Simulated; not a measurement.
# Where in k electrons pass: Σ3(111) grain boundary in bcc Mo with Bi (substitutional)

Electrons pass Σ3(111) grain boundary in bcc Mo with Bi (substitutional) along the stacking direction (PBE). Each point is one wave vector in the plane, which is kept on the way through; one spin is counted, at the Fermi level. The mesh has 16 × 16 points. Spin–orbit coupling is left out, which changes the bands of Bi strongly. The cell repeats in the plane, so there is one such atom to every 17 Å².

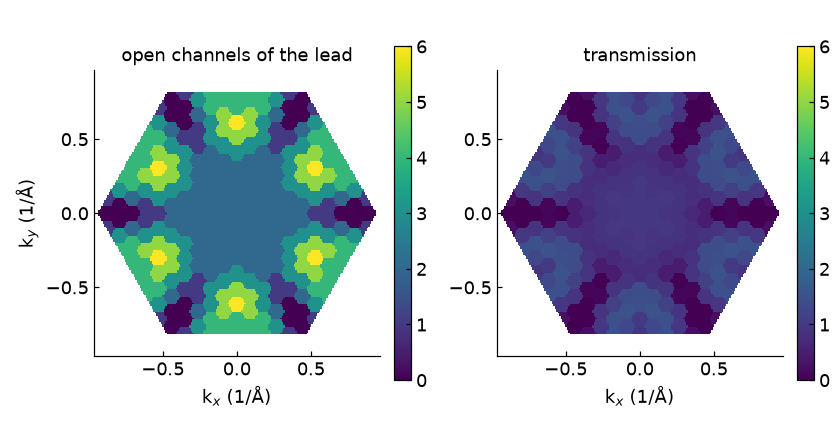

Averaged over the zone the lead offers 2.68 channels a cell and 0.86 passes, 32 %. Over 9 % of the zone the lead has no channel at this energy, so nothing can pass there.

Values given without a source come from calculations.

Measured cost: 8.5 min on 4 threads of Arm Neoverse V1, shared host (SCF and transmission, PBE, BiMo46, 47 atoms, k-mesh 7×7×1, cutoff 420 eV).
